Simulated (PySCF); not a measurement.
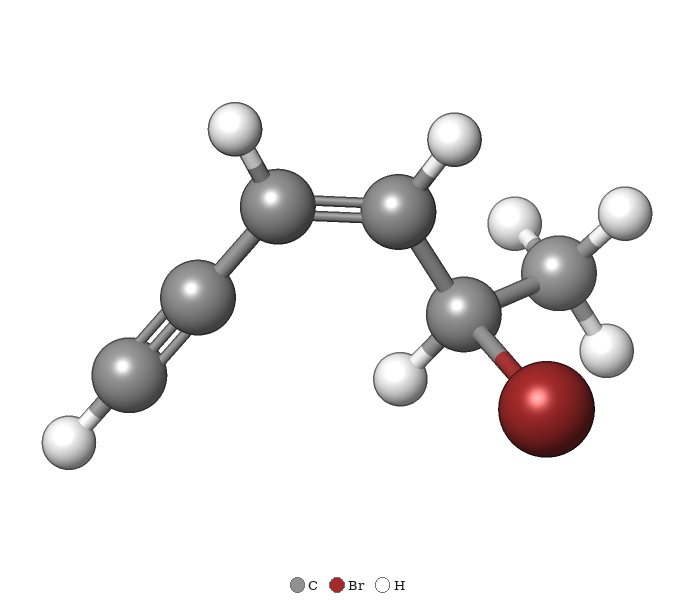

The geometry was computed by an optimisation with GFN2-xTB. No frequency run is at hand to confirm it as a minimum. Level of theory: CAM-B3LYP/def2-SVPD, gas phase (PySCF 2.14.0). Excitations: vertical, linear response.

Q: Estimate the lowest vertical singlet excitation.

A: 5.18 eV.

Q: Estimate the HOMO energy (Kohn–Sham orbital).

A: −8.43 eV.

Q: Estimate the dipole moment.

A: 2.09 D.

Q: What is the HOMO–LUMO gap?

A: 7.95 eV.

The geometry is semi-empirical. Around Br such bond lengths and angles can be off by a tenth of an ångström or more and by several degrees, and values that hang on the shape move with them.

Cost: the TDDFT CAM-B3LYP/def2-SVPD run behind this (14 atoms in its input) took 80 s (wall time) on one thread of Arm Neoverse N1, with a peak memory of 1.1 GiB. The host was shared with other jobs, which can slow a run.
